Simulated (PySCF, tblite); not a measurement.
# Cl₄Ga₄H₇N₄Zr radical, an adsorbate on a surface model (GaN cube): infrared bands and interaction energy

What infrared bands and interaction energy should one expect for `[NH+]12[Ga-]3[NH+]4[GaH-]1[NH+]1[GaH-]2[NH+]3[GaH-]41` with `[Cl][Zr]([Cl])([Cl])[Cl]`?

Programs: tblite 0.8.0 and PySCF 2.14.0. All values are calculated, for the isolated system unless a continuum is named. Atoms count from 0, parts from 1.

## 1. Starting point

20 atoms, charge 0, multiplicity 2; geometry: rigid parts in contact. Parts: 1 = atoms 0–14, `[NH+]12[Ga-]3[NH+]4[GaH-]1[NH+]1[GaH-]2[NH+]3[GaH-]41`, charge 0; 2 = atoms 15–19, `[Cl][Zr]([Cl])([Cl])[Cl]`, charge 0.

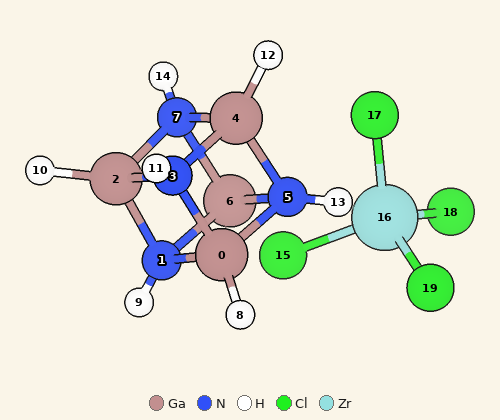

The starting geometry (gallium pink, nitrogen blue, hydrogen white, chlorine green, zirconium light teal), atoms numbered.

## 2. Bringing the parts together with GFN2-xTB

The job: settings as JSON, then the geometry in Å.

```
{"job": {"kind": "dock", "xc": "GFN2-xTB", "basis": "xTB"}, "charge": 0, "multiplicity": 2, "parts": [{"atoms": "0-14", "charge": 0, "multiplicity": 2}, {"atoms": "15-19", "charge": 0, "multiplicity": 1}]}
Ga     0.418963     0.828217     1.340460
N      1.231493    -0.936202     0.998062
Ga    -0.483463    -1.539236     0.232862
N     -1.345100     0.198369     0.672870
Ga    -0.815920     0.840516    -1.133121
N      0.882551     1.557749    -0.432273
Ga     1.864400    -0.273499    -0.931875
N     -0.062725    -0.923052    -1.592599
H      0.590211     1.601957     2.651237
H      1.816969    -1.461232     1.644010
H     -1.126846    -2.893824     0.546507
H     -2.247655     0.330922     1.124209
H     -1.758152     1.627214    -2.049676
H      1.265050     2.482464    -0.617683
H     -0.229776    -1.440364    -2.452990
Cl     4.634585    -0.345629    -1.535445
Zr     4.461278     1.708489    -2.440928
Cl     2.539810     1.855323    -3.605083
Cl     6.204499     2.069896    -3.819373
Cl     4.466526     3.253466    -0.803206
```

With the program's defaults for keys left out, this is: GFN2-xTB search for minima from random contacts, gas phase.

Run with:

```bash
$ OMP_NUM_THREADS=1 python cluster_run.py task.json out
```

One launch serves the whole session: the jobs run in the order shown.

Log:

```text
step      E/eV     max force
  0   -1096.23931    1.394
  1   -1096.28951    1.260
  2   -1096.51772    1.123
  3   -1096.62251    1.449
  4   -1096.73241    1.704
  5   -1096.82669    1.651
  6   -1097.12450    1.134
  7   -1097.26603    1.597
  8   -1097.32683    1.109
  9   -1097.51782    0.689
 10   -1097.56079    0.631
 11   -1097.64955    0.589
 12   -1097.68427    0.498
 13   -1097.74688    0.657
 14   -1097.79934    0.549
 15   -1097.84326    0.551
 16   -1097.87630    0.518
 17   -1097.92081    0.596
 18   -1097.98516    0.726
 19   -1098.05329    0.728
 20   -1098.12052    0.743
 21   -1098.18672    0.869
 22   -1098.25106    1.182
 23   -1098.34357    1.471
 24   -1098.53215    1.803
 25   -1098.80893    1.914
 26   -1099.07649    1.880
 27   -1099.59290    1.810
 28   -1099.99895    1.704
 29   -1100.20886    1.345
 30   -1100.37725    0.990
 31   -1100.60036    0.995
 32   -1100.71303    0.705
 33   -1100.81244    0.709
 34   -1100.92980    0.781
 35   -1101.02740    0.761
 36   -1101.11471    0.877
 37   -1101.21948    0.771
 38   -1101.37832    0.902
 39   -1101.52105    1.142
 40   -1101.68368    1.095
 41   -1101.88471    1.337
 42   -1102.13445    1.428
 43   -1102.33906    1.351
 44   -1102.51639    1.154
 45   -1102.62154    1.532
 46   -1102.75897    0.907
 47   -1102.85019    0.664
 48   -1102.91997    0.572
 49   -1103.00396    0.681
 50   -1103.05175    0.538
 51   -1103.08788    0.411
 52   -1103.11008    0.361
 53   -1103.12751    0.310
 54   -1103.14332    0.389
 55   -1103.15933    0.341
 56   -1103.17551    0.298
 57   -1103.18907    0.254
 58   -1103.19767    0.175
 59   -1103.20525    0.181
 60   -1103.21434    0.239
 61   -1103.22270    0.255
 62   -1103.22850    0.155
 63   -1103.23199    0.135
 64   -1103.23489    0.143
 65   -1103.23845    0.179
 66   -1103.24173    0.174
 67   -1103.24428    0.121
 68   -1103.24646    0.095
 69   -1103.24878    0.134
 70   -1103.25131    0.170
 71   -1103.25376    0.149
 72   -1103.25564    0.089
 73   -1103.25695    0.081
 74   -1103.25820    0.109
 75   -1103.25963    0.117
 76   -1103.26110    0.094
 77   -1103.26234    0.079
 78   -1103.26331    0.076
 79   -1103.26422    0.072
 80   -1103.26536    0.108
 81   -1103.26674    0.105
 82   -1103.26819    0.113
 83   -1103.26960    0.122
 84   -1103.27109    0.099
 85   -1103.27276    0.096
 86   -1103.27439    0.080
 87   -1103.27572    0.076
 88   -1103.27681    0.079
 89   -1103.27787    0.089
 90   -1103.27891    0.085
 91   -1103.27960    0.044
 92   -1103.27997    0.034
 93   -1103.28026    0.042
 94   -1103.28065    0.061
 95   -1103.28112    0.058
 96   -1103.28154    0.037
 97   -1103.28184    0.040
 98   -1103.28211    0.037
 99   -1103.28245    0.052
100   -1103.28280    0.046
101   -1103.28308    0.031
102   -1103.28327    0.028
103   -1103.28345    0.034
104   -1103.28369    0.043
105   -1103.28396    0.038
106   -1103.28420    0.037
107   -1103.28439    0.035
108   -1103.28457    0.031
109   -1103.28473    0.028
110   -1103.28489    0.030
111   -1103.28506    0.028
112   -1103.28530    0.044
113   -1103.28562    0.051
114   -1103.28594    0.043
115   -1103.28622    0.036
116   -1103.28649    0.037
117   -1103.28683    0.040
118   -1103.28731    0.056
119   -1103.28781    0.052
120   -1103.28821    0.040
121   -1103.28856    0.036
122   -1103.28895    0.037
123   -1103.28940    0.047
124   -1103.28981    0.047
125   -1103.29011    0.038
126   -1103.29038    0.035
127   -1103.29069    0.039
128   -1103.29105    0.051
129   -1103.29140    0.044
130   -1103.29174    0.048
131   -1103.29208    0.056
132   -1103.29246    0.060
133   -1103.29291    0.079
134   -1103.29345    0.078
135   -1103.29415    0.080
136   -1103.29512    0.093
137   -1103.29635    0.113
138   -1103.29761    0.127
139   -1103.29902    0.121
140   -1103.30065    0.134
141   -1103.30289    0.128
142   -1103.30549    0.161
143   -1103.30883    0.169
144   -1103.31250    0.162
145   -1103.31821    0.244
146   -1103.32464    0.292
147   -1103.33290    0.329
148   -1103.33899    0.229
149   -1103.34456    0.143
150   -1103.34864    0.170
151   -1103.35309    0.196
152   -1103.35679    0.145
153   -1103.36103    0.136
154   -1103.36573    0.177
155   -1103.37061    0.219
156   -1103.37387    0.152
157   -1103.37660    0.110
158   -1103.37840    0.130
159   -1103.38023    0.132
160   -1103.38214    0.104
161   -1103.38401    0.087
162   -1103.38557    0.091
163   -1103.38679    0.093
164   -1103.38773    0.064
165   -1103.38857    0.063
166   -1103.38939    0.081
167   -1103.39019    0.101
168   -1103.39099    0.087
169   -1103.39178    0.074
170   -1103.39246    0.064
171   -1103.39293    0.043
172   -1103.39326    0.032
173   -1103.39354    0.030
174   -1103.39388    0.033
175   -1103.39418    0.034
176   -1103.39442    0.034
177   -1103.39466    0.038
178   -1103.39496    0.039
179   -1103.39529    0.031
180   -1103.39554    0.038
181   -1103.39572    0.039
182   -1103.39588    0.034
183   -1103.39606    0.029
184   -1103.39625    0.028
185   -1103.39645    0.032
186   -1103.39664    0.028
187   -1103.39689    0.041
188   -1103.39741    0.079
189   -1103.39879    0.173
190   -1103.39812    0.329
191   -1103.39993    0.220
192   -1103.40104    0.238
193   -1103.40840    0.360
194   -1103.41210    0.459
195   -1103.42235    0.365
196   -1103.42969    0.593
197   -1103.44043    0.541
198   -1103.46610    0.691
199   -1103.48923    0.425
200   -1103.49188    0.455
201   -1103.49188    0.455
202   -1103.56397    0.429
203   -1103.64525    0.398
204   -1103.71681    0.349
205   -1103.78871    0.335
206   -1103.86475    0.389
207   -1103.94644    0.536
208   -1104.03794    0.666
209   -1104.12939    0.816
210   -1104.20204    0.833
211   -1104.28131    0.690
212   -1104.32536    1.016
213   -1104.35278    1.176
214   -1104.40927    0.973
215   -1104.45889    0.923
216   -1104.51873    0.788
217   -1104.58685    0.698
218   -1104.63395    0.735
219   -1104.66938    0.679
220   -1104.71279    0.641
221   -1104.73811    0.488
222   -1104.75241    0.335
223   -1104.75275    0.364
224   -1104.76199    0.251
225   -1104.76198    0.341
226   -1104.76635    0.126
227   -1104.76678    0.192
228   -1104.76774    0.064
229   -1104.76851    0.083
230   -1104.76947    0.054
231   -1104.77030    0.103
232   -1104.77101    0.088
233   -1104.77166    0.049
234   -1104.77209    0.063
235   -1104.77302    0.113
236   -1104.77408    0.051
237   -1104.77645    0.075
238   -1104.77869    0.100
239   -1104.78042    0.073
240   -1104.78188    0.062
241   -1104.78222    0.033
242   -1104.78243    0.019
243   -1104.78246    0.013

distinct minima (kcal/mol above the lowest): 0.00 5.02 10.19 25.61
binding energy -250.468 kcal/mol
```

Run time: 48 s. Hardware: 1 thread of Intel Xeon 6975P-C, shared host.

The steps of the relaxation:

| step | energy from step 0 (eV) | largest force (eV/Å) |
| --- | --- | --- |
| 0 | 0.0000 | 1.3938 |
| 10 | -1.3215 | 0.6310 |
| 20 | -1.8812 | 0.7433 |
| 30 | -4.1379 | 0.9892 |
| 40 | -5.4444 | 1.0948 |
| 50 | -6.8124 | 0.5384 |
| 60 | -6.9750 | 0.2393 |
| 70 | -7.0120 | 0.1701 |
| 80 | -7.0261 | 0.1082 |
| 90 | -7.0396 | 0.0843 |
| 100 | -7.0435 | 0.0453 |
| 110 | -7.0456 | 0.0295 |
| 120 | -7.0489 | 0.0403 |
| 130 | -7.0524 | 0.0482 |
| 140 | -7.0613 | 0.1349 |
| 150 | -7.1093 | 0.1699 |
| 160 | -7.1428 | 0.1036 |
| 170 | -7.1532 | 0.0640 |
| 180 | -7.1562 | 0.0387 |
| 190 | -7.1588 | 0.3287 |
| 200 | -7.2526 | 0.4553 |
| 210 | -7.9627 | 0.8329 |
| 220 | -8.4735 | 0.6402 |
| 230 | -8.5302 | 0.0536 |
| 240 | -8.5426 | 0.0625 |
| 243 | -8.5431 | 0.0128 |

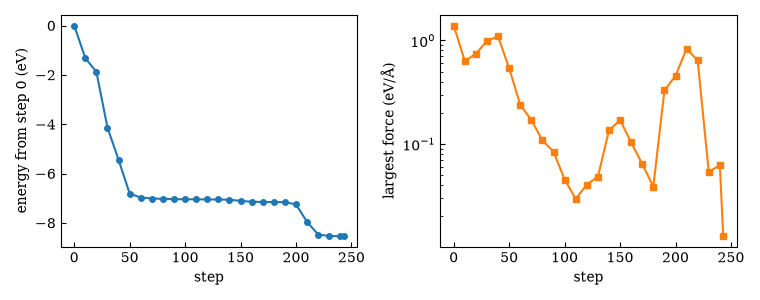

Energy and force, step by step.

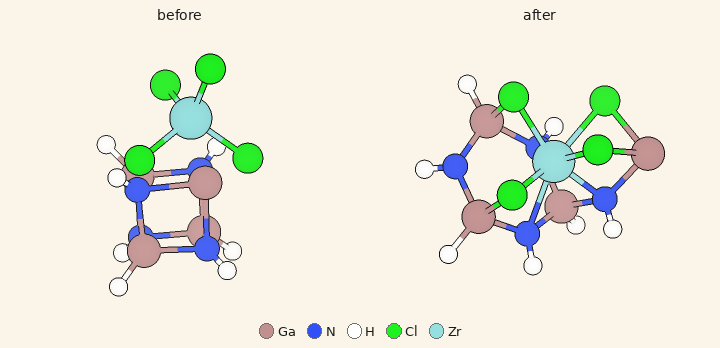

Before and after, at one scale.

Distances of close pairs at the start and the end, largest changes first:

| bond | before (Å) | after (Å) | change (Å) |
| --- | --- | --- | --- |
| N3–Zr16 | 6.759 | 2.603 | -4.156 |
| N5–Ga6 | 2.137 | 6.107 | +3.970 |
| Ga2–Zr16 | 6.492 | 2.752 | -3.740 |
| Ga6–Cl18 | 5.715 | 2.301 | -3.414 |
| N1–Zr16 | 5.409 | 2.125 | -3.284 |
| N7–Zr16 | 5.302 | 2.233 | -3.069 |
| Ga0–Cl19 | 5.183 | 2.180 | -3.003 |
| Ga4–Zr16 | 5.506 | 2.798 | -2.707 |

Bonds of the start that broke: Ga0–N1, N3–Ga4, N5–Ga6, Ga6–N7.

Bonds that formed: Ga0–Cl19, N1–Zr16, N3–Zr16, Ga4–Cl17, Ga6–Cl15, Ga6–Cl18, N7–Zr16.

Contacts between the parts in the structure taken on (a selection, picked against the atoms' radii; other short pairs can be missing):

| atoms | distance (Å) | kind (by distance and angle) | angle (°) |
| --- | --- | --- | --- |
| N1···Zr16 | 2.12 | bonding distance | – |
| Ga0···Cl19 | 2.18 | bonding distance | – |
| Ga4···Cl17 | 2.25 | bonding distance | – |
| N7···Zr16 | 2.23 | bonding distance | – |
| Ga6···Cl18 | 2.30 | bonding distance | – |
| Ga6···Cl15 | 2.38 | bonding distance | – |
| N3···Zr16 | 2.60 | bonding distance | – |

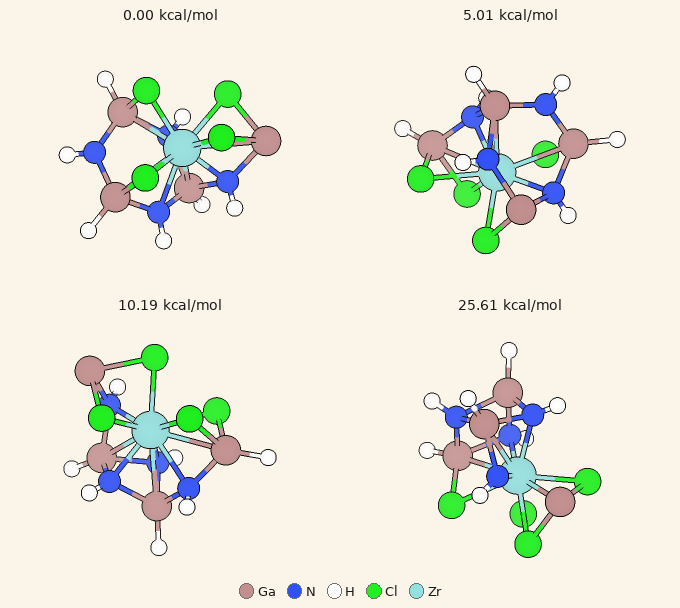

The minima found from 4 starts, with xTB energies counted from the lowest.

## 3. Harmonic vibrations: GFN2-xTB

The job: settings as JSON, then the geometry in Å.

```
{"job": {"kind": "ir", "xc": "GFN2-xTB", "basis": "xTB"}, "charge": 0, "multiplicity": 2, "parts": [{"atoms": "0-14", "charge": 0, "multiplicity": 2}, {"atoms": "15-19", "charge": 0, "multiplicity": 1}]}
Ga     0.987295     2.089991     1.019836
N      1.977589    -1.673487    -0.176215
Ga    -0.059191    -1.160435     0.009914
N      0.649652     0.200319     1.181680
Ga     0.014322     1.821033    -2.148934
N      0.144884     2.741539    -0.525234
Ga     3.551898    -2.207871    -1.619086
N     -0.050685    -0.091209    -1.658031
H      0.824417     2.865829     2.353861
H      2.331860    -1.924721     0.756429
H     -1.122705    -2.226331     0.326260
H      0.743947    -0.102962     2.155893
H     -0.919613     2.236065    -3.318641
H     -0.555513     3.455424    -0.349235
H     -0.345844    -0.659613    -2.469379
Cl     4.496271    -0.056296    -1.270054
Zr     2.053136     0.279638    -1.009404
Cl     2.176704     2.013632    -2.733792
Cl     2.306047    -1.058365    -3.175015
Cl     3.093113     2.009597     0.462919
```

Level: GFN2-xTB harmonic vibrations, gas phase.

Log:

```text
mode    cm-1     km/mol
  1      33.0      2.49
  2      66.4      0.18
  3      86.9      5.90
  4      97.0      1.41
  5     107.9      3.30
  6     109.7      2.80
  7     119.3      7.14
  8     134.5      3.20
  9     139.4      7.34
 10     152.4      2.19
 11     163.8     14.19
 12     178.9      6.37
 13     187.5      6.42
 14     197.8     13.00
 15     208.4     12.54
 16     222.5      4.12
 17     227.8      5.23
 18     239.1     71.76
 19     245.6      8.90
 20     246.5      3.35
 21     276.9      8.89
 22     286.5     13.18
 23     297.8     22.02
 24     315.2     14.82
 25     322.4      2.50
 26     327.9      7.05
 27     350.1     10.51
 28     366.5     70.94
 29     381.8     75.77
 30     390.7     45.02
 31     407.7     36.26
 32     420.7     22.65
 33     426.7     25.82
 34     452.5     43.30
 35     460.4    114.14
 36     470.0    231.03
 37     494.8    185.51
 38     507.6     80.11
 39     527.0    139.20
 40     567.7     54.94
 41     582.9    139.36
 42     611.0    228.47
 43     613.3     49.79
 44     871.3      4.74
 45     911.5     14.02
 46     931.0     95.42
 47     939.7    100.29
 48    1664.0    546.43
 49    1676.4    558.09
 50    1716.5    712.32
 51    3080.8     10.58
 52    3159.8      8.46
 53    3210.7      3.32
 54    3346.8      2.10
```

It took 6.4 s on 1 thread of Intel Xeon 6975P-C, shared host; peak memory 0.19 GiB.

The strongest bands and the atoms that carry them:

| cm⁻¹ | km/mol | atoms |
| --- | --- | --- |
| 470 | 231.0 | H8 21 %, N7 18 %, H12 14 %, H11 13 % |
| 495 | 185.5 | H8 38 %, N3 27 %, H11 15 % |
| 611 | 228.5 | H14 74 %, N7 19 % |
| 1664 | 546.4 | H12 98 % |
| 1676 | 558.1 | H8 99 % |
| 1716 | 712.3 | H10 98 % |

Strongest bands of the parts alone (cm⁻¹, km/mol): part 1: 1746 (679), 1747 (605), 1748 (529); part 2: 406 (68), 406 (68), 406 (68). Tight-binding stretches of bonds to Ge, As and heavier atoms can be hundreds of cm⁻¹ off.

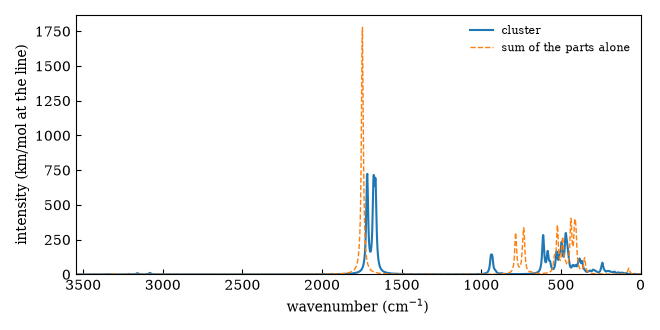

Infrared spectrum, unscaled, lines 14 cm⁻¹ wide, with the parts alone dashed.

On forming the cluster at 298.15 K and 1 atm (harmonic, kcal/mol): zero-point energy -0.24, all enthalpy terms beyond the electronic energy +0.19, −TΔS +12.50.

[end of part 1 of 4]
